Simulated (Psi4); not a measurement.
# AlNH3: single-point calculation (part 1 of 2)

- system: AlNH3, multiplicity 2
- method: PBE/def2-TZVPP, UKS (Psi4 1.11)

The geometry comes from this level: PBE0-D4/def2-TZVP.

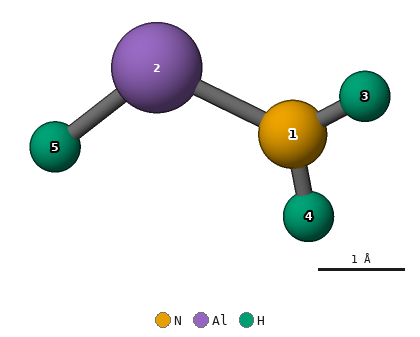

**Figure 1.** The structure as given in the input (ball-and-stick view, seen at a tilt; atoms are numbered from 1 in the order of the input). Sticks mark near contacts. Bond lengths as drawn: Al–H 1.60 Å, Al–N 1.77 Å and H–N 1.01 Å.

Input file (alh3n.in)
```
memory 1600 mb

molecule geom {
  0 2
  N     -0.116600    -0.660800     0.175100
  Al     0.836600     0.833900     0.120800
  H      0.148500    -1.505300     0.655500
  H     -1.010300    -0.782800    -0.277400
  H      0.191800     2.041400    -0.715400
  units angstrom
  symmetry c1
}

set {
  basis def2-TZVPP
  reference uks
  scf_type df
  basis_guess true
}

energy('pbe')
```

Hardware: 1 thread of Intel Xeon (Granite Rapids), 64 GiB of memory available, shared host.

Command:
```bash
psi4 alh3n.in alh3n.out -n 1
```

What the program printed
```
Psi4 1.11 release

  //>>>>>>>>>>>>>>>>>>>>>>>>>>>>>>>>>>>//
  //    Guess SCF, def2-sv_p_ Basis    //
  //<<<<<<<<<<<<<<<<<<<<<<<<<<<<<<<<<<<//

   => Loading Basis Set <=

    Name: DEF2-SV_P_
    Role: ORBITAL
    Keyword: BASIS

         ---------------------------------------------------------
                           SCF Castup computation
         ---------------------------------------------------------
                                   SCF
                              UKS Reference
                        1 Threads,   1525 MiB Core
         ---------------------------------------------------------

  ==> Geometry <==

    Molecular point group: c1
    Full point group: C1

    Geometry (in Angstrom), charge = 0, multiplicity = 2:

       Center              X                  Y                   Z               Mass
    ------------   -----------------  -----------------  -----------------  -----------------
         N           -0.577077949043    -0.956155784408     0.053045872717    14.003074004430
         AL           0.376122050957     0.538544215592    -0.001254127283    26.981538530000
         H           -0.311977949043    -1.800655784408     0.533445872717     1.007825032230
         H           -1.470777949043    -1.078155784408    -0.399454127283     1.007825032230
         H           -0.268677949043     1.746044215592    -0.837454127283     1.007825032230

  Running in c1 symmetry.

  Rotational constants: A =      5.08033  B =      0.45751  C =      0.41972 [cm^-1]
  Rotational constants: A = 152304.41913  B =  13715.89504  C =  12582.74593 [MHz]
  Nuclear repulsion =   46.235092034097001

  Charge       = 0
  Multiplicity = 2
  Electrons    = 23
  Nalpha       = 12
  Nbeta        = 11

  ==> Algorithm <==

  SCF Algorithm Type is DF.
  DIIS enabled.
  MOM disabled.
  Fractional occupation disabled.
  Guess Type is SAD.
  Energy threshold   = 1.00e-06
  Density threshold  = 1.00e-06
  Integral threshold = 1.00e-12

  ==> Primary Basis <==

  Basis Set: DEF2-SV_P_
    Blend: DEF2-SV_P_
    Number of shells: 20
    Number of basis functions: 38
    Number of Cartesian functions: 40
    Spherical Harmonics?: true
    Max angular momentum: 2

  ==> DFT Potential <==

   => LibXC <=

    Version 7.1.2

   => Composite Functional: PBE <=

    PBE GGA Exchange-Correlation Functional

    Deriv               =              1
    GGA                 =           TRUE
    Meta                =          FALSE

    Exchange Hybrid     =          FALSE
    MP2 Hybrid          =          FALSE

   => Exchange Functionals <=

    1.0000     XC_GGA_X_PBE

   => Correlation Functionals <=

    1.0000     XC_GGA_C_PBE

   => LibXC Density Thresholds  <==

    XC_GGA_C_PBE:  1.00E-12
    XC_GGA_X_PBE:  1.00E-15

   => Molecular Quadrature <=

    Radial Scheme          =       TREUTLER
    Pruning Scheme         =           NONE
    Nuclear Scheme         =       TREUTLER

    Blocking Scheme        =         OCTREE
    BS radius alpha        =              1
    Pruning alpha          =              1
    Radial Points          =             75
    Spherical Points       =            302
    Total Points           =         109350
    Total Blocks           =            872
    Max Points             =            256
    Max Functions          =             38
    Weights Tolerance      =       1.00E-15

   => Loading Basis Set <=

    Name: (DEF2-SV_P_ AUX)
    Role: JKFIT
    Keyword: DF_BASIS_SCF

  ==> Integral Setup <==

  DFHelper Memory: AOs need 0.004 GiB; user supplied 1.006 GiB.
  SCF_SUBTYPE=INCORE selected. In-core MEM_DF algorithm will be used.
  Using in-core AOs.

  ==> MemDFJK: Density-Fitted J/K Matrices <==

    J tasked:                   Yes
    K tasked:                    No
    wK tasked:                   No
    Memory [MiB]:              1029
    Algorithm:                 Core
    Schwarz Cutoff:           1E-12
    Mask sparsity (%):       0.1385
    Fitting Condition:        1E-10

   => Auxiliary Basis Set <=

  Basis Set: (DEF2-SV_P_ AUX)
    Blend: DEF2-UNIVERSAL-JKFIT
    Number of shells: 81
    Number of basis functions: 259
    Number of Cartesian functions: 308
    Spherical Harmonics?: true
    Max angular momentum: 4

  Cached 100.0% of DFT collocation blocks in 0.112 [GiB].

  Minimum eigenvalue in the overlap matrix is 3.0539547077E-02.
  Reciprocal condition number of the overlap matrix is 6.7527257878E-03.
    Using symmetric orthogonalization.

  ==> Pre-Iterations <==

  SCF Guess: Superposition of Atomic Densities via on-the-fly atomic UHF (no occupation information).

   -------------------------
    Irrep   Nso     Nmo
   -------------------------
     A         38      38
   -------------------------
    Total      38      38
   -------------------------

  ==> Iterations <==

                           Total Energy        Delta E     RMS |[F,P]|

   @DF-UKS iter SAD:  -298.18757558232619   -2.98188e+02   0.00000e+00
   @DF-UKS iter   1:  -298.23121213133538   -4.36365e-02   2.41213e-02 DIIS/ADIIS
   @DF-UKS iter   2:  -296.04778406475680    2.18343e+00   4.59632e-02 DIIS/ADIIS
   @DF-UKS iter   3:  -298.59599738074354   -2.54821e+00   4.39719e-03 DIIS/ADIIS
   @DF-UKS iter   4:  -298.61640240838454   -2.04050e-02   2.08489e-03 DIIS/ADIIS
   @DF-UKS iter   5:  -298.62247280844065   -6.07040e-03   2.27117e-04 DIIS/ADIIS
   @DF-UKS iter   6:  -298.62253662448808   -6.38160e-05   5.43865e-05 DIIS
   @DF-UKS iter   7:  -298.62253988581222   -3.26132e-06   1.52973e-05 DIIS
   @DF-UKS iter   8:  -298.62254017920992   -2.93398e-07   4.32931e-06 DIIS
   @DF-UKS iter   9:  -298.62254021451048   -3.53006e-08   1.28401e-06 DIIS
   @DF-UKS iter  10:  -298.62254021826050   -3.75002e-09   2.87889e-07 DIIS
  Energy and wave function converged.

  ==> Post-Iterations <==

   Electrons on quadrature grid:
      Nalpha   =   11.9999956063 ; deviation = -4.394e-06
      Nbeta    =   10.9999971379 ; deviation = -2.862e-06
      Ntotal   =   22.9999927442 ; deviation = -7.256e-06

   @Spin Contamination Metric:   2.459071424E-03
   @S^2 Expected:                7.500000000E-01
   @S^2 Observed:                7.524590714E-01
   @S   Expected:                5.000000000E-01
   @S   Observed:                5.000000000E-01

    Orbital Energies [Eh]
    ---------------------

    Alpha Occupied:

       1A    -55.364343     2A    -13.964431     3A     -3.922536
       4A     -2.531430     5A     -2.528366     6A     -2.524579
       7A     -0.743858     8A     -0.433024     9A     -0.386645
      10A     -0.291007    11A     -0.221653    12A     -0.161343

    Alpha Virtual:

      13A     -0.055741    14A      0.006673    15A      0.058113
      16A      0.093456    17A      0.102714    18A      0.104537
      19A      0.274247    20A      0.290078    21A      0.351719
      22A      0.361343    23A      0.384928    24A      0.443493
      25A      0.465598    26A      0.580824    27A      0.640051
      28A      0.702096    29A      0.747559    30A      0.755388
      31A      0.845489    32A      0.896557    33A      0.981528
      34A      2.034773    35A      2.159407    36A      2.381649
      37A      2.509400    38A      2.534306

    Beta Occupied:

       1A    -55.362262     2A    -13.963936     3A     -3.919270
       4A     -2.528588     5A     -2.522594     6A     -2.522262
       7A     -0.743128     8A     -0.431540     9A     -0.378907
      10A     -0.278635    11A     -0.220904

    Beta Virtual:

      12A     -0.100843    13A     -0.033226    14A      0.017918
      15A      0.081920    16A      0.103125    17A      0.104834
      18A      0.122817    19A      0.300765    20A      0.307000
      21A      0.370706    22A      0.398982    23A      0.419896
      24A      0.467024    25A      0.494258    26A      0.582657
      27A      0.655791    28A      0.712411    29A      0.748490
      30A      0.767190    31A      0.847556    32A      0.905839
      33A      0.991917    34A      2.034210    35A      2.160755
      36A      2.381632    37A      2.512623    38A      2.537337

    Final Occupation by Irrep:
              A
    DOCC [    11 ]
    SOCC [     1 ]
    NA   [    12 ]
    NB   [    11 ]

  @DF-UKS Final Energy:  -298.62254021826050

   => Energetics <=

    Nuclear Repulsion Energy =             46.2350920340970006
    One-Electron Energy =                -504.9699971826950673
    Two-Electron Energy =                 186.5572199660399804
    DFT Exchange-Correlation Energy =     -26.4448550357023997
    Empirical Dispersion Energy =           0.0000000000000000
    VV10 Nonlocal Energy =                  0.0000000000000000
    Total Energy =                       -298.6225402182604967

  UHF NO Occupations:
  HONO-2 :   10  A 1.9996371
  HONO-1 :   11  A 1.9991954
  HONO-0 :   12  A 1.0000000
  LUNO+0 :   13  A 0.0008046
  LUNO+1 :   14  A 0.0003629
  LUNO+2 :   15  A 0.0000560
  LUNO+3 :   16  A 0.0000042

Computation Completed

  //>>>>>>>>>>>>>>>>>>>>>>>>>>>>>>>>>>>//
  //                PBE                //
  //<<<<<<<<<<<<<<<<<<<<<<<<<<<<<<<<<<<//

   => Loading Basis Set <=

    Name: DEF2-TZVPP
    Role: ORBITAL
    Keyword: BASIS

         ---------------------------------------------------------
                                   SCF
                              UKS Reference
                        1 Threads,   1525 MiB Core
         ---------------------------------------------------------

  ==> Geometry <==

    Molecular point group: c1
    Full point group: C1

    Geometry (in Angstrom), charge = 0, multiplicity = 2:

       Center              X                  Y                   Z               Mass
    ------------   -----------------  -----------------  -----------------  -----------------
         N           -0.577077949043    -0.956155784408     0.053045872717    14.003074004430
         AL           0.376122050957     0.538544215592    -0.001254127283    26.981538530000
         H           -0.311977949043    -1.800655784408     0.533445872717     1.007825032230
         H           -1.470777949043    -1.078155784408    -0.399454127283     1.007825032230
         H           -0.268677949043     1.746044215592    -0.837454127283     1.007825032230

  Running in c1 symmetry.

  Rotational constants: A =      5.08033  B =      0.45751  C =      0.41972 [cm^-1]
  Rotational constants: A = 152304.41913  B =  13715.89504  C =  12582.74593 [MHz]
  Nuclear repulsion =   46.235092034097001

  Charge       = 0
  Multiplicity = 2
  Electrons    = 23
  Nalpha       = 12
  Nbeta        = 11

  ==> Algorithm <==
```

Timing: the Psi4 run behind this (5 atoms in its input) needed 6.3 s (wall time) on one thread of Intel Xeon 6975P-C (Granite Rapids). The machine was shared with other jobs, which can slow a run.
